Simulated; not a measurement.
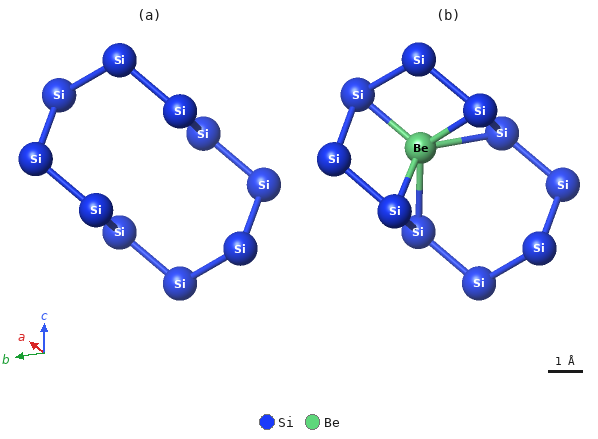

Left: perfect Si. Right: the same region with one point defect, after relaxing the atoms in a supercell of 64 sites. Style: ball-and-stick. Shown: the atoms within 4.6 Å of one point, in a slice 4.2 Å thick across the line of sight, from a free direction.

The calculation used an electronic-structure code, DFT, PBEsol, PAW, plane waves. Settings: plane-wave cutoff 420 eV; k-point mesh 1 × 1 × 1; mesh shifted by (0.25, 0.25, 0.25); no spin polarisation. Fermi-Dirac smearing of 0.01 eV. The axes drawn are those of the host's conventional cell.

Which defect is it?

An extra beryllium atom is put between the host's atoms (an interstitial).

The charge state of the cell is 0.

How does the lattice respond?

The Be atom starts with 6 Si at 2.25 Å around its place and ends with 10 Si at 2.37 to 2.78 Å. Of the host's atoms, a silicon atom moves furthest from its site, by 0.07 Å. The Be atom itself moves 1.08 Å from where it was put.

Cost: the PBEsol relaxation behind this (65 atoms in its input) took 61 s (wall time) on one NVIDIA H100 GPU, with 2 threads of AMD EPYC 7R13. The machine was shared, so the time is rough. The program was a development build.
